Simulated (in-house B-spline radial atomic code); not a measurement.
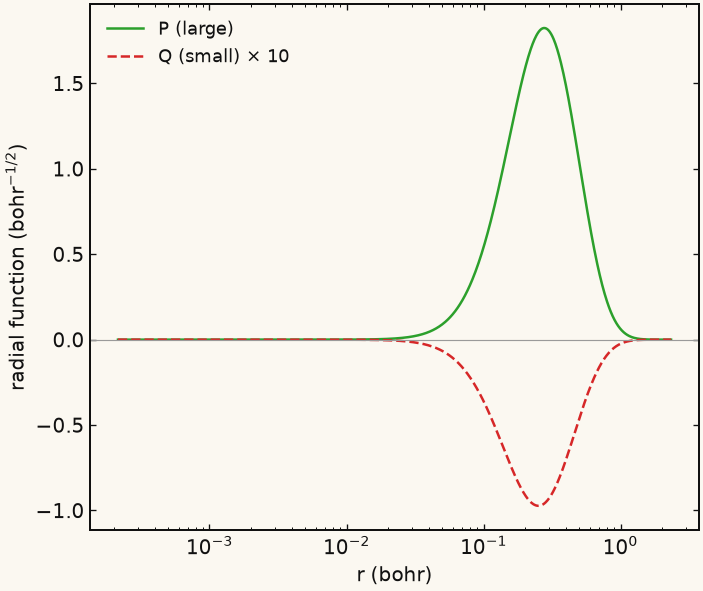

System: the Np³⁰⁺ ion, configuration [Kr] 4d10 4f13 5s2 5p2 (4f5/2: 6, 4f7/2: 7, 5p1/2: 0.6667, 5p3/2: 1.3333). The calculation used an in-house B-spline radial code at this level: Dirac-Hartree-Fock, average of configuration, Fermi nucleus, basis-set limit.

The plot shows the large and small radial components of the 4f7/2 spinor.

> Read the plot.

The spinor has κ = −4: the large component has l = 3 and 0 radial nodes, the small one has l = 4. The small component carries 0.26 % of the norm; ⟨r⟩ = 0.334 bohr and the eigenvalue is −1252 eV.

Timing: the calculation behind this took 1.5 s (wall time) on one thread (processor not recorded).
